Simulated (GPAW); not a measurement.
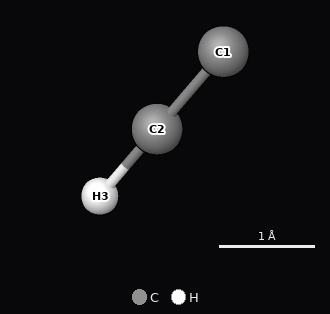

Figure 1. The structure (ball-and-stick view, seen at an oblique angle; atoms are numbered from 1 in the order of the input).

**Run report: C2H (charge −1), property calculation**

C2H, charge −1, SMILES [C-]#C, computed with HSE06/plane waves, scalar-relativistic datasets (GPAW 26.7.0).

The geometry comes from this level: PBE0-D4/def2-TZVPD.

**Input (sp.py)**
```python
from ase.io import read
from gpaw import GPAW, PW

mol = read("run.xyz")
mol.center(vacuum=5.5)

gpaw_calc = GPAW(mode={"name": "pw", "ecut": 500},
                 xc="HSE06",
                 charge=-1,
                 maxiter=100,
                 symmetry="off",
                 txt="-")
mol.calc = gpaw_calc

energy = mol.get_potential_energy()
print(f"Energy                  {energy:.5f} eV")
forces = mol.get_forces()
print("Forces (eV/Ang)")
for symbol, f in zip(mol.symbols, forces):
    print(f'{symbol:2} {f[0]:9.4f} {f[1]:9.4f} {f[2]:9.4f}')
homo, lumo = gpaw_calc.get_homo_lumo()
print(f"HOMO: {homo:.3f} eV")
print(f"LUMO = {lumo:.3f} eV")
print(f"Gap = {lumo - homo:.3f} eV")
```

**File run.xyz**
```
3

C      0.629700     0.896400     0.445600
C     -0.029800    -0.042400    -0.020900
H     -0.599900    -0.854000    -0.424700
```

Hardware: 1 thread of Arm Neoverse V1, 24 GiB of memory available, shared host.

Launch command:
```bash
OMP_NUM_THREADS=1 python sp.py
```

**The program's output**
```
__  _  _
 | _ |_)|_||  |
 |__||  | ||/\| - 26.7.0

units:  Angstrom and eV
cores:  1
OpenMP: False

Versions:
  Python: 3.12.14
  ASE:    3.29.0
  Numpy:  2.5.5
  Scipy:  1.18.1
  Libxc:  7.0.0

        _gpaw.cpython-312-aarch64-linux-gnu.so

Input parameters:
  mode=PW(ecut=500),
  charge=-1,
  maxiter=100,
  symmetry=Symmetry(point_group=False, time_reversal=False),
  xc=XC(name='HSE06')

Diagonalizing LCAO Hamiltonian
Converting LCAO to pw mode
         .-----------------------------.
        /|                             |
       / |                             |
      /  |                             |
     /   |                             |
    /    |                             |
   /     |                             |
  /      |                             |
 *       |                             |
 |       |                             |
 |       |            C                |
 |       |                             |
 |       |          C                  |
 |       |        H                    |
 |       |                             |
 |       .-----------------------------.
 |      /                             /
 |     /                             /
 |    /                             /
 |   /                             /
 |  /                             /
 | /                             /
 |/                             /
 *-----------------------------*

Atoms  # Å, Bohr magnetons
|   | symbol |        x |        y |        z |    initial magnetic moments |
|---|--------|----------|----------|----------|-----------------------------|
| 0 |      C | 6.729600 | 7.250400 | 6.370300 | ( 0.0000,  0.0000,  0.0000) |
| 1 |      C | 6.070100 | 6.311600 | 5.903800 | ( 0.0000,  0.0000,  0.0000) |
| 2 |      H | 5.500000 | 5.500000 | 5.500000 | ( 0.0000,  0.0000,  0.0000) |

Unit cell  # Å
| periodic |         x |         y |         z |   lengths |    angles |
|----------|-----------|-----------|-----------|-----------|-----------|
|       no | 12.229600 |  0.000000 |  0.000000 | 12.229600 | 90.000000 |
|       no |  0.000000 | 12.750400 |  0.000000 | 12.750400 | 90.000000 |
|       no |  0.000000 |  0.000000 | 11.870300 | 11.870300 | 90.000000 |

Number of symmetries: 1
Symmetry operations  # r_c * U_cc + t_c -> r_c
|   | kind |            matrix            |
|---|------|------------------------------|
| 0 |  E   |  1, 0, 0,  0, 1, 0,  0, 0, 1 |

BZ-sampling:
  Number of BZ points: 1
  Number of IBZ points: 1

  Monkhorst-Pack size: [1, 1, 1]
  Monkhorst-Pack shift: [0, 0, 0]

K-points  # in reciprocal-cell coordinates
|   |                                coordinates |     weight |
|---|--------------------------------------------|------------|
| 0 | (  0.00000000,   0.00000000,   0.00000000) | 1.00000000 |

Plane wave coefficients: 23501
Cutoff: 500.0 eV

Spin-components: 1 (collinear spins)
Bands:           9
Projectors:      13
Spin-degeneracy: 2
Datatype:        float64

  Storage: CPU
  Wave functions: 3_384_144 bytes (3_384_144 per core)
  Projectors: 7_520_320 bytes (7_520_320 per core)

Parallelization:
  kpt:    1
  domain: 1
  band:   1

Density:
  Valence electrons: 9.0
  Components: 1
  Grid points: [64 70 63]
  Charge: -1.0  # |e|

Potential:
  Grid points: [64 70 63]

species:
  C:
    name:    Carbon
    Z:       6.0
    valence: 4
    core:    2
    charge:  0.0  # [|e|]
    file:    C.PBE.gz
    compensation charges:
      type: gauss
      rc: 0.20  # [Å]
      lmax: 2
    cutoffs:
      filter: 1.14  # [Å]
      core: 1.14  # [Å]
    projectors
    | kind |    occ | energy [eV] | rcut [Å] |
    |------|--------|-------------|----------|
    |   2s |  2.000 |     -13.751 |    0.635 |
    |   2p |  2.000 |      -5.284 |    0.635 |
    |    s |        |      13.461 |    0.635 |
    |    p |        |      21.927 |    0.635 |
    |    d |        |       0.000 |    0.635 |

    Using partial waves for C as LCAO basis

  H:
    name:    Hydrogen
    Z:       1.0
    valence: 1
    core:    0
    charge:  0.0  # [|e|]
    file:    H.PBE.gz
    compensation charges:
      type: gauss
      rc: 0.15  # [Å]
      lmax: 2
    cutoffs:
      filter: 0.85  # [Å]
      core: 0.53  # [Å]
    projectors
    | kind |    occ | energy [eV] | rcut [Å] |
    |------|--------|-------------|----------|
    |   1s |  1.000 |      -6.494 |    0.476 |
    |    s |        |      20.717 |    0.476 |
    |    p |        |       0.000 |    0.476 |

    Using partial waves for H as LCAO basis

Reference energy: -2067.746393  # eV

eigensolver:
  PPCG
  Converge bands: occupied
  niter=2

density mixing:
  MSR1-Mixer
  Pratt-step length: 0.05
  Maximum mixing coefficient: 0.75
  Old densities: 10
  SVD Regularization: 0.005
  Good broyden scale: 1.0
  Trust region scale: 1.0
  Backstep threshold: 4.0
  History deletion threshold: 6.0
  Fourier metric: weight=20.0, sigma=0.015

occupation numbers:
  # Zero width

poisson solver:
  ecut: 4000.0  # eV
  # using Gaussian-shaped compensation charge: e^(-alpha r^2)
  alpha: 0.09152180138166625   # bohr^-2
xc functional:
  name: HYB_GGA_XC_HSE06 with 2 nearest neighbor stencil

Initialization done in: 1.200 s

convergence criteria:
- Maximum [total energy] change in last 3 cyles: 0.0005 eV / valence electron
- Maximum integral of absolute [dens]ity change: 0.0001 electrons / valence electron
- Maximum integral of absolute [eigenst]ate change: 4e-08 eV^2 / valence electron
maximum number of iterations: 100

IBZ(<points: 1, symmetries: 1>)
Occupied bands: 5
Transforming wave functions from IBZ to BZ: 0.006 seconds
Distributing wave functions and iFFT-ing to real space: 0.026 seconds
SCF iterations
|iter     |     time |      energy | eigst |  dens |
|---------|----------|-------------|-------|-------|
|iter:   1| 00:00:04 |  -90.181285 | +0.46 |       |
|iter:   2| 00:00:09 |  -21.747667 | -0.40 | -0.62 |
|iter:   3| 00:00:15 |  -20.919040 | -0.48 | -0.67 |
|iter:   4| 00:00:20 |  -20.807563 | -0.71 | -0.90 |
|iter:   5| 00:00:26 |  -20.731862 | -0.88 | -1.11 |
|iter:   6| 00:00:31 |  -20.715341 | -2.44 | -1.50 |
|iter:   7| 00:00:37 |  -20.727815 | -1.29 | -1.74 |
|iter:   8| 00:00:42 |  -20.713571 | -2.79 | -1.63 |
|iter:   9| 00:00:48 |  -20.708757 | -2.11 | -1.85 |
|iter:  10| 00:00:53 |  -20.710891 | -3.35 | -2.64 |
|iter:  11| 00:00:59 |  -20.710772c| -5.12 | -2.65 |
|iter:  12| 00:01:04 |  -20.710708c| -4.11 | -2.83 |
|iter:  13| 00:01:10 |  -20.710730c| -5.21 | -4.13c|
|iter:  14| 00:01:15 |  -20.710732c| -6.09 | -3.77 |
|iter:  15| 00:01:21 |  -20.710731c| -7.55c| -3.60 |
|iter:  16| 00:01:26 |  -20.710730c| -6.58 | -3.64 |
|iter:  17| 00:01:32 |  -20.710730c| -5.66 | -3.85 |
|iter:  18| 00:01:37 |  -20.710730c| -7.73c| -4.00c|

Converged in 18 steps
SCF loop duration: 96.059 s (5.337 s/step)
Energy contributions relative to reference atoms: (reference = -2067.746393)

Energy contributions:
  Kinetic:          16.982027
  Coulomb:         -14.787427
  Zero:              0.011410
  External:          0.000000
  Xc:               46.148627
  Entropy:           0.000000
  Spinorbit:         0.000000
  Hybrid_Xc_Cc:       -47.453460
  Hybrid_Xc_Vc:        -2.132392
  Hybrid_Xc_Vv:       -19.479515
  ----------------------------
  Free energy:     -20.710730
  Extrapolated:    -20.710730

dipole moment: (-6.723578, -7.240097, -6.366900)  # |e|*Ang

Fermi level: 0.822
Eigenvalues  # (at kpt = [0.000, 0.000, 0.000])
| band index |      eig [eV] | occ [0-2] |
|------------|---------------|-----------|
|          0 |       -13.021 |     2.000 |
|          1 |        -7.861 |     2.000 |
|          2 |        -0.530 |     2.000 |
|          3 |        -0.530 |     2.000 |
|          4 |        -0.477 |     2.000 |
|          5 |         2.121 |     0.000 |
|          6 |         3.069 |     0.000 |
|          7 |         3.096 |     0.000 |
|          8 |         3.151 |     0.000 |

Gap: 2.597 eV
Transition (v -> c):
  (s=0, k=0, n=4, [0.00, 0.00, 0.00]) -> (s=0, k=0, n=5, [0.00, 0.00, 0.00])
No difference between direct/indirect transitions
vacuum-level: 1.978  # V
Energy                  -20.71073 eV

Forces  # eV/Ang
|        x |        y |        z |
|----------|----------|----------|
|  0.03790 |  0.05180 |  0.02884 |  # C    0
| -0.02172 | -0.03393 | -0.01645 |  # C    1
|  0.00173 |  0.00320 |  0.00151 |  # H    2

Force computation time: 0.651  # s
Forces (eV/Ang)
C     0.0379    0.0518    0.0288
C    -0.0217   -0.0339   -0.0165
H     0.0017    0.0032    0.0015
HOMO: -0.477 eV
LUMO = 2.121 eV
Gap = 2.597 eV
```

**Results in brief**

```tsv
quantity	value
outcome	converged
energy relative to the program's reference atoms	−20.7107 eV
largest force	0.070 eV/Å
wall time	99 s
peak memory	0.64 GiB
```
